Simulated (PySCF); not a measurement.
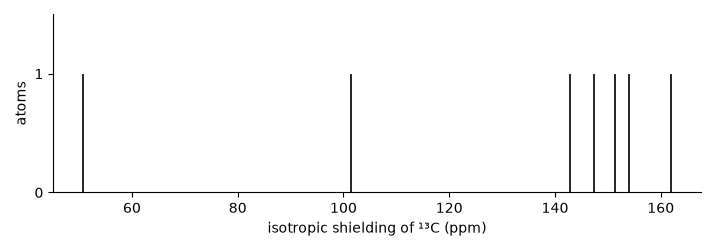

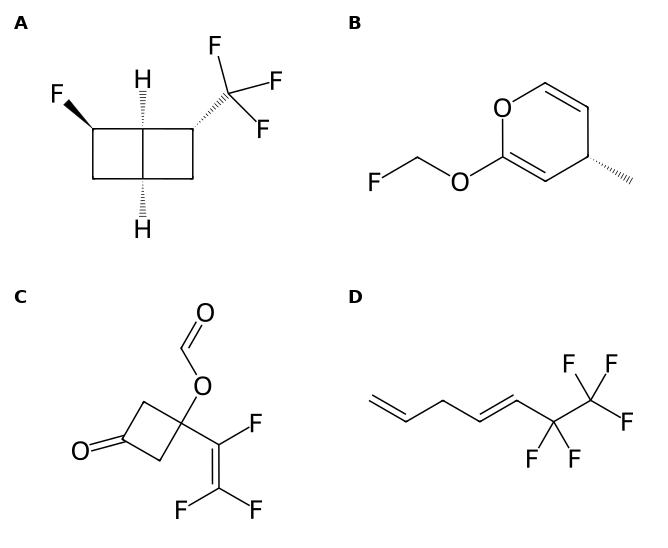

The sticks are computed shieldings of one of the molecules, for one fixed geometry (PBE0-D3(BJ)/def2-SVP) with near-equal lines merged to their mean. Low shielding means a high chemical shift. Method: GIAO PBE0/pcSseg-1 NMR shielding, non-relativistic, IEF-PCM acetonitrile (PySCF 2.14.0).

### Match the spectrum to a structure.

A, `F[C@@H]1C[C@@H]2C[C@@H](C(F)(F)F)[C@@H]21`. Its 7 C atoms give lines at 50.7, 101.5, 142.9, 147.3, 151.4, 154.0, 162.0 ppm.

Cost: 4 timed runs behind this (PBE0/pcSseg-1 NMR shielding; inputs of 18 to 19 atoms) took 75 s to 2.7 min of wall time each, on one thread (processor not recorded).
